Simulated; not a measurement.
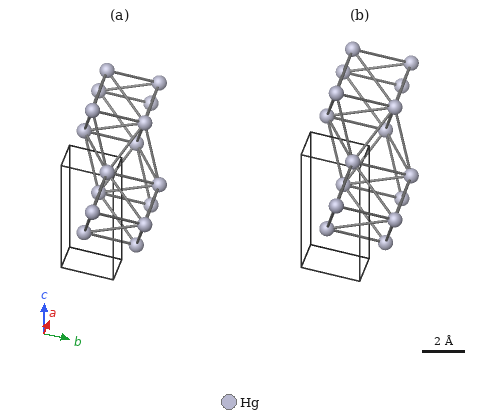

The structure of solid Hg (built on the hcp type) (coarse preliminary run) before (left) and after (right) a relaxation, at one scale.

The picture is a ball-and-stick view of the cell of the calculation, repeated 2 × 2 × 2 with one cell outlined, seen from a free direction.

Method: DFT PBE, scalar-relativistic, plane waves, PAW. Settings: plane-wave cutoff 420 eV; k-point mesh 8 × 8 × 4; occupations gaussian; smearing width 0.05 eV; no spin polarisation; cell and atoms relaxed; force threshold 0.03 eV/Å; at most 60 steps.

**Summarise the run.**

After 6 accepted moves (9 points after the start) the energy has fallen by 111 meV per atom. All forces vanish by symmetry, so only the cell relaxes. The pressure goes from 7.05 to −0.07 GPa. The line search rejected the trial step at point 4 of the run. The SCF was repeated twice at an unchanged geometry on a basis and grid sized afresh for the cell, which shifted the energy by 4.0 meV per atom at most. The atoms keep their places relative to the cell (all moves are under 0.005 Å). The volume changes by +39.1 %, with a = b 3.192 → 3.579 Å (+12.1 %), c 5.213 → 5.769 Å (+10.7 %). Near-neighbour distances that change, for instance: Hg–Hg 3.192 → 3.579 Å, Hg–Hg 3.192 → 3.548 Å. The space group stays P6_3/mmc (No. 194).

The PBE cell relaxation behind this (2 atoms in its input) needed 4.8 s of wall time on 4 threads (processor not recorded). The program was a development build.
